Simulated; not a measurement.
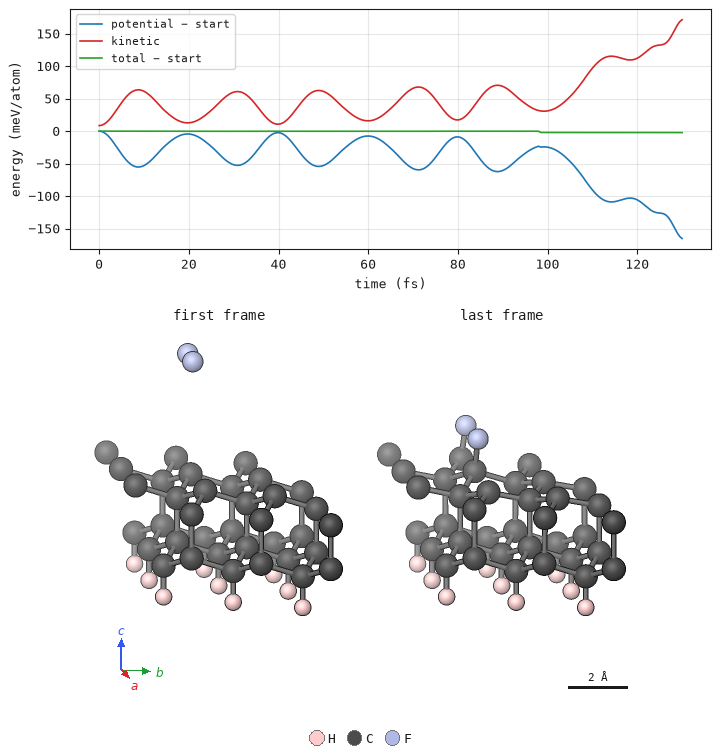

Molecular dynamics of F2 on C(111), underside capped with H (47 atoms in the cell), 130 fs long. Style: ball-and-stick. Shown: the simulation cell, with the vacuum cut short, slightly off an axis. Bonds to atoms that aren't drawn are left out.

The calculation used an electronic-structure code, DFT PBEsol, scalar-relativistic, plane waves, PAW. Run with plane-wave cutoff 420 eV; k-point mesh 2 × 2 × 1; Fermi-Dirac smearing 0.02 eV; spin collinear; low-accuracy preset; 27 atoms held fixed; constant energy (NVE); time step 0.5 fs; at the start 2 atoms move with typed velocities and the others are at rest.

### Is this trajectory numerically sound?

The total energy stays between −2.3 and 0 meV per atom of its start. A straight-line fit has a slope that amounts to −2.2 meV per atom over 130 fs (4.0 % of the mean kinetic energy), its mean offset in the second half is 2.0 %, and the ripple about the line is 1.5 % of the kinetic energy's fluctuation. That is tolerable for a short run, though not tight (an offset or drift over 2 % of the kinetic energy, or a ripple over 7 %). Over the second half the temperature averages 1316 K (spread ±708 K). It is well above the start because potential energy is released as heat. The potential energy still changes at the end, so equilibrium isn't shown. The potential energy in the second half lies on average 65.0 meV per atom below the first frame.

Limits of the set-up: the program's low-accuracy preset was used; the periodic images lie only 7.6 Å apart, so the values are limited by the cell's size.

Cost: 48 min on 4 threads of Intel(R) Xeon(R) 6975P-C (Granite Rapids) (shared host), peak memory 3.5 GiB.

PAW datasets: the set soft_1.
